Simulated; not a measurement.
**C3H9GeN: single-point calculation**

- system: C3H9GeN, SMILES C[CH](C)[Ge][NH2]
- method: RKS rPW86-PBE-d3bjatm/aug-cc-pVDZ

The geometry comes from this level: PBE0-D4/def2-TZVP.

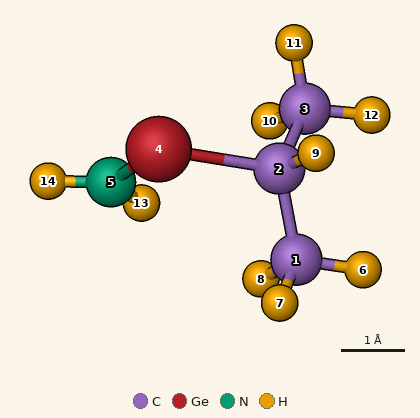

Fig. 1: The structure as given in the input (ball-and-stick view, seen at a tilt; atoms are numbered from 1 in the order of the input). Sticks mark near contacts.

Input:
```yaml
crystal:
  periodic: [false, false, false]
  atoms:
    - {symbol: C, position_ang: [-1.146590, 0.053394, 0.955860]}
    - {symbol: C, position_ang: [0.278349, 0.491727, 0.648393]}
    - {symbol: C, position_ang: [1.228306, -0.694929, 0.547656]}
    - {symbol: Ge, position_ang: [0.391047, 1.655794, -1.004721]}
    - {symbol: N, position_ang: [-0.278854, 0.432747, -2.171922]}
    - {symbol: H, position_ang: [-1.194047, -0.512542, 1.894013]}
    - {symbol: H, position_ang: [-1.830134, 0.902116, 1.054218]}
    - {symbol: H, position_ang: [-1.548992, -0.594933, 0.171286]}
    - {symbol: H, position_ang: [0.623191, 1.140412, 1.462498]}
    - {symbol: H, position_ang: [0.935518, -1.377379, -0.256310]}
    - {symbol: H, position_ang: [2.259519, -0.386549, 0.348763]}
    - {symbol: H, position_ang: [1.237878, -1.276305, 1.477387]}
    - {symbol: H, position_ang: [-0.587023, -0.501405, -1.945930]}
    - {symbol: H, position_ang: [-0.380967, 0.638553, -3.152292]}
basis:
  gaussian: {orbitals: aug-cc-pVDZ}
hamiltonian: {xc: {name: rPW86-PBE}, dispersion: d3bjatm}
scf: {lower_state_search: off}
scf: {max_iter: 3}
output: {forces: true}
```

Machine: 4 threads of Arm Neoverse V2, 23 GiB of memory available, shared host.

Launched with:
```bash
dft run in.yaml --threads 4 --pin off --events-out ev --progress --plain --max-ram 11315MiB
```

Output:
```
Error: YAML parse error: error: line 22 column 1: duplicate mapping key: scf, set DuplicateKeyPolicy in Options if acceptable
  --> <input>:22:1
   |
20 | hamiltonian: {xc: {name: rPW86-PBE}, dispersion: d3bjatm}
21 | scf: {lower_state_search: off}
22 | scf: {max_iter: 3}
   | ^ duplicate mapping key: scf, set DuplicateKeyPolicy in Options if acceptable
23 | output: {forces: true}
   |
```

What the run reported:

- outcome: refused by the program

What went wrong:

This input holds a deliberate fault: key. The program refused the input: “YAML parse error: error: line 22 column 1: duplicate mapping key: scf, set DuplicateKeyPolicy in Options if acceptable --> <input>:22:1 | 20 | hamiltonian: {xc: {name: rPW86-PBE}, dispersion: d3bjatm} 21 | scf: {lower_state_search: off} 22 | scf: {max_iter: 3} | ^ duplicate mapping key: scf, set DuplicateKeyPolicy in …”

Timing: the run behind this (14 atoms in its input) lasted 0.05 s of wall time on 8 threads of Arm Neoverse V1. The machine was shared with other jobs. The program was a development build.
